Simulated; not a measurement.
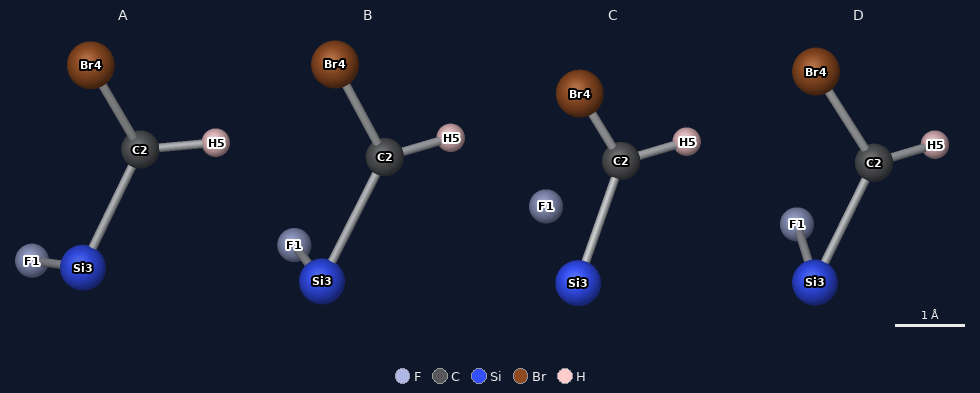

4 geometries from one relaxation of CHBrFSi (charge +1), in shuffled order. Style: ball-and-stick. Shown from a free direction.



The calculation used RKS PBE-D4/def2-SVP. (force threshold 0.03 eV/Å; at most 250 steps)

**Order the frames from highest to lowest energy.**

C, D, B, A. They are steps 0, 3, 7, 14, at +1034.1 kJ/mol, +21.2 kJ/mol, +9.29 kJ/mol relative to the last. Over 13 accepted moves (14 points after the start) the energy falls by 1034.1 kJ/mol. The largest force component goes from 53 to 0.03 eV/Å. The line search rejected the trial step at point 11 of the run, counted from 0. F1 moves most after the best rigid fit: 0.87 Å. By element the largest moves are F 0.87 Å, Si 0.66 Å, Br 0.61 Å, H 0.40 Å, C 0.22 Å. Some distances before and after: F1–Si3 2.327 → 1.616 Å, C2–Br4 1.304 → 1.806 Å, Si3–Br4 2.803 → 3.274 Å, Br4–H5 2.000 → 2.459 Å. New bonds form: F1–Si3 (2.33 → 1.62 Å). Bond angles that change, for instance: Si3–C2–H5 126.3° → 120.0°, Si3–C2–Br4 119.3° → 121.3°.

A run of the calculation behind this (5 atoms in its input) needed 23 s of wall time on 2 threads of Intel Xeon Platinum 8259CL. The command was `dft run in.yaml --threads 2 --pin off --events-out ev --progress --plain --max-ram 4352MiB`. The host was shared with other jobs. The program was a development build.
